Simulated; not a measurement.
# Lattice vibrations of PbO₂ along high-symmetry lines

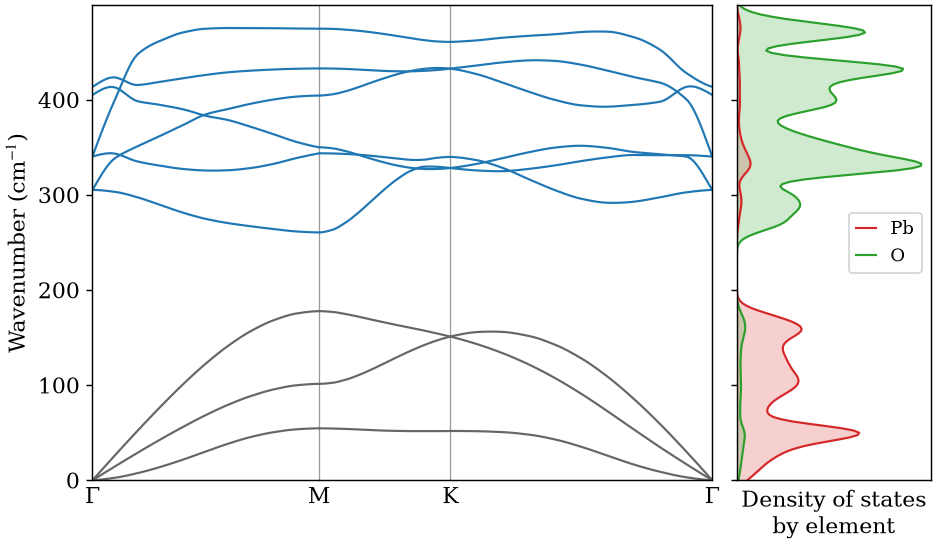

A single layer of PbO₂ with a hexagonal cell, 2.1 Å from its lowest to its highest nuclei, a = 3.414 Å in the plane. The plot shows phonons computed with PBE from force constants that density-functional perturbation theory gave on 6 × 6 × 1 wavevectors (a plane-wave cutoff of 420 eV and 12 × 12 × 1 k-points). Acoustic and optical branches have colours of their own. The density of states is smoothed a little.

The highest frequency on these lines is 476 cm⁻¹, between M and Γ, about 40 % of the way from M. Between 178 and 261 cm⁻¹ there are no modes; this gap parts the acoustic from the optical branches. Under the gap Pb carries about 90 % of the kinetic energy, over it O carries about 95 %. With these modes the heat capacity at 300 K is 83 % of the Dulong–Petit value.

Measured cost: 6.6 min on 4 threads of Intel Xeon Platinum 8375C at 2.90GHz (Ice Lake), shared host (DFPT phonons, PBE, PbO2, 3 atoms, k-mesh 12×12×1, cutoff 420 eV, q-mesh 6×6×1).
